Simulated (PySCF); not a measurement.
H3O4PSi

The calculation's input:

```
{"job": {"kind": "nmr", "xc": "PBE0", "basis": "pcSseg-2"}, "charge": 0, "multiplicity": 1}
O      0.848013    -2.212251     0.495753
P      0.550559    -0.782047     0.495849
O      1.295170     0.013199     1.662258
O      0.782763     0.088563    -0.889085
Si    -0.859990     0.532275    -0.964844
O     -1.023880    -0.286470     0.520131
H      1.120163     0.961933     1.679934
H     -1.606096    -0.083666    -2.083367
H     -1.075686     1.993864    -0.850728
```

Run with:

```sh
OMP_NUM_THREADS=1 python cluster_run.py task.json out
```

Geometry: PBE0-D3(BJ)/def2-SVP.

Computed with PBE0/pcSseg-2, SCF density, gas phase, non-relativistic in PySCF 2.14.0.

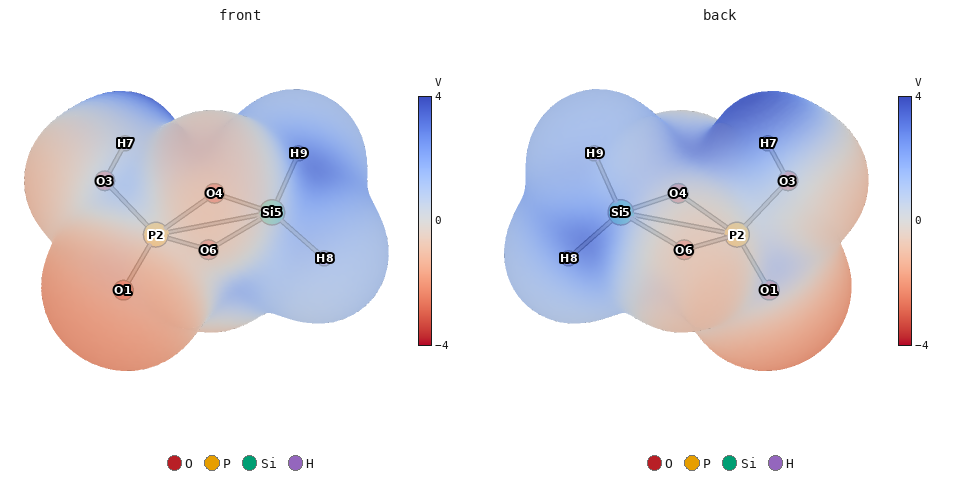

Figure 1. The molecular electrostatic potential painted on the density surface at 0.002 e/bohr³, seen from the front and from behind; red is negative and blue positive.

### Describe the electrostatic potential map.

The most negative region (about −2.0 V) lies over O1, the most positive (about +3.6 V) over H7. O1 is a likely acceptor of a hydrogen bond.

### How polar is the molecule by this calculation?

Its dipole moment is 5.78 D.

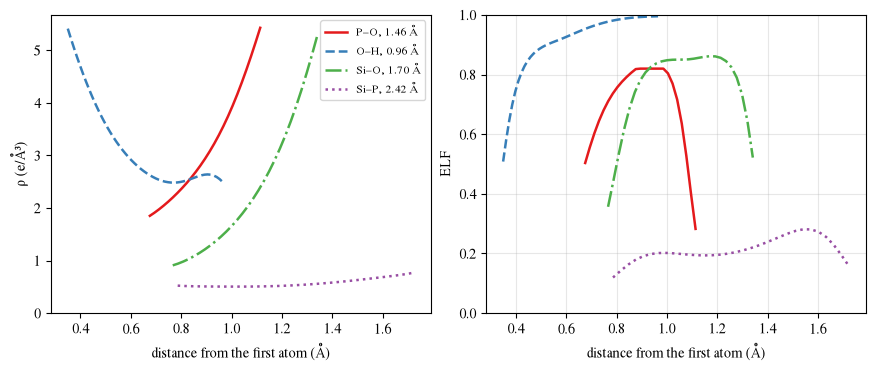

Figure 2. Total electron density and ELF along straight lines between neighbouring atoms. The curves leave out the atomic cores.

### Compare the contacts.

P–O (1.46 Å): ρ is about 2 e/Å³ halfway; the ELF peaks at about 0.80 between the atoms (a polar covalent bond).
O–H (0.96 Å): ρ at the midpoint is about 3.8 e/Å³; the ELF climbs to about 1 towards the hydrogen, as it does in any bond to H (a covalent bond by its length).
Si–O (1.70 Å): ρ at the midpoint is about 1.1 e/Å³; the ELF peaks at about 0.85 between the atoms; a polar covalent bond.
Si–P (2.42 Å): the density is about 0.52 e/Å³ at the midpoint; the ELF is about 0.20 at the midpoint.

Run time: the PBE0/pcSseg-2 NMR shielding run behind this (9 atoms in its input) took 39 s (wall time) on one thread of Arm Neoverse V2, with a peak memory of 1 GiB. The host was shared, so the time is rough.
